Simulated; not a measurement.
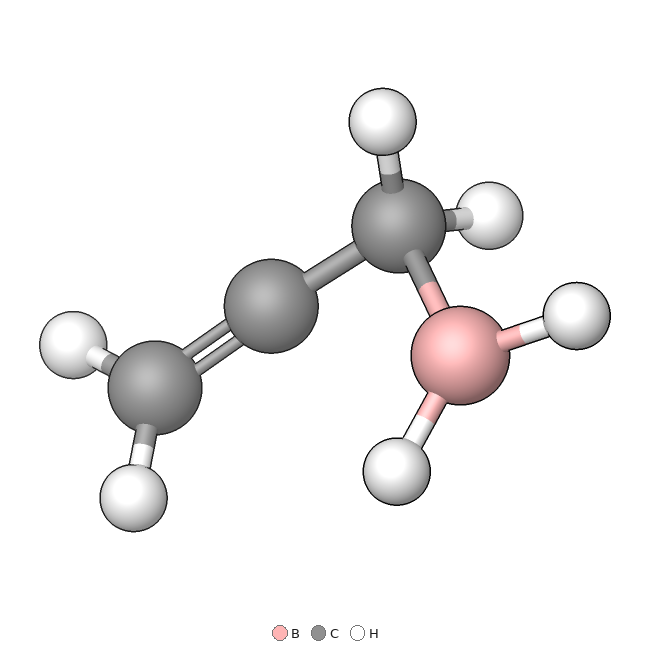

The species has charge +1 and is a spin singlet. The computed structure is the end point of a PBE0-D4/def2-TZVP optimisation. No frequency run is at hand to confirm it as a minimum. Level of theory: RKS PBE-D4/def2-TZVPP.

Predict the main results.

The species is C₃H₆B⁺ (`BC[C+]=C`).
- dispersion correction: −12.5 kJ/mol

Run time: the PBE-D4/def2-TZVPP run behind this (10 atoms in its input) took 2 s of wall time on 2 threads of Arm Neoverse V2. The host was shared, so the time is rough. The program was a development build.
